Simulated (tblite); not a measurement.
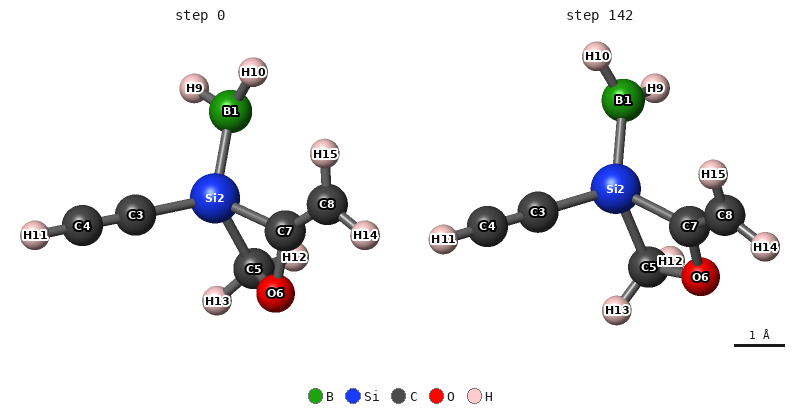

The structure of C₅H₇BOSi before (left) and after (right) a relaxation, at one scale.

A ball-and-stick model, seen face on.

Level of theory: tblite, GFN2-xTB geometry optimisation, gas phase. 

Summarise the run.

The atom that moves furthest after the best rigid fit is H9 (1.27 Å). By element the largest moves are H 1.27 Å, O 0.71 Å, B 0.31 Å, C 0.30 Å, Si 0.20 Å. Near-neighbour distances that change, for instance: Si2–C7 1.827 → 1.923 Å, Si2–C5 1.865 → 1.948 Å, Si2–C3 1.803 → 1.860 Å, B1–Si2 1.895 → 1.942 Å. Bond angles that change, for instance: O6–C7–C8 135.9° → 125.2°, C3–Si2–C5 115.6° → 107.5°, C5–O6–C7 95.0° → 102.2°. Among other motions, torsion angles change about O6–C7 by about 35°, C5–O6 by about 35°, Si2–C7 by about 25°. Over 142 geometry steps the energy falls by 108.8 kJ/mol. Cost: 0.99 s on 1 thread of Arm Neoverse V1, with other jobs on the host.
